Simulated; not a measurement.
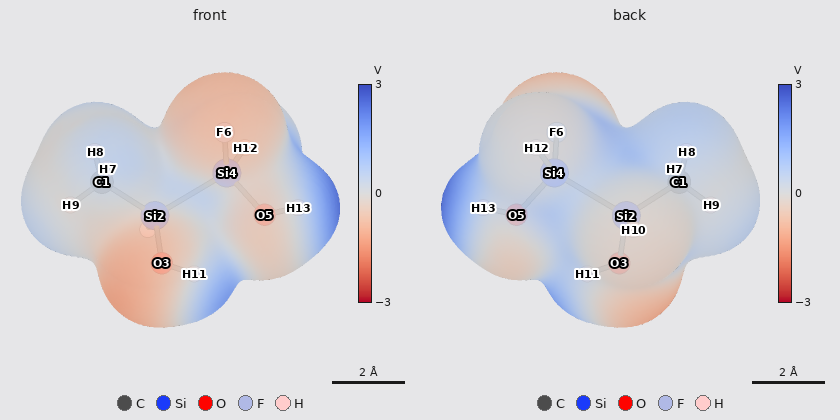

The picture shows: CH7FO2Si2 (SMILES C[SiH](O)[SiH](O)F). The molecular electrostatic potential painted on the density surface at 0.001 e/bohr³, seen from the front and from behind; the colour scale runs from red (negative) to blue (positive).

Geometry: PBE0-D4/def2-TZVP.

These are results of an electronic-structure code, RKS PBE0-D4/def2-TZVPP, not measurements.

```yaml
atoms:
  - { symbol: C, position_ang: [-1.3539, 1.5415, -0.6038] }
  - { symbol: Si, position_ang: [-0.5644, -0.1403, -0.6563] }
  - { symbol: O, position_ang: [-1.5589, -1.2153, 0.1128] }
  - { symbol: Si, position_ang: [1.5022, -0.2628, 0.4619] }
  - { symbol: O, position_ang: [1.4275, -1.7537, 1.1575] }
  - { symbol: F, position_ang: [1.6269, 0.8592, 1.6050] }
  - { symbol: H, position_ang: [-1.4527, 1.8960, 0.4239] }
  - { symbol: H, position_ang: [-0.7551, 2.2652, -1.1629] }
  - { symbol: H, position_ang: [-2.3490, 1.5045, -1.0545] }
  - { symbol: H, position_ang: [-0.3458, -0.5418, -2.0791] }
  - { symbol: H, position_ang: [-1.1188, -1.9473, 0.5511] }
  - { symbol: H, position_ang: [2.7569, -0.1286, -0.3300] }
  - { symbol: H, position_ang: [2.2054, -2.1112, 1.5893] }
```

Which sites attract a positive test charge, and which a negative one?

Answer. A positive charge is drawn to the negative regions and a negative charge to the positive ones. The most negative region (about −1.2 V) lies over O3, the most positive (about +2.3 V) over H13. O3 is a likely acceptor of a hydrogen bond.

The PBE0-D4/def2-TZVPP single point behind this (13 atoms in its input) took 9 s of wall time on 2 threads (processor not recorded). The command was `dft run in.yaml --threads 2 --pin off --events-out ev --progress --plain --max-ram 32768MiB --backend cpu`. The program was a development build.
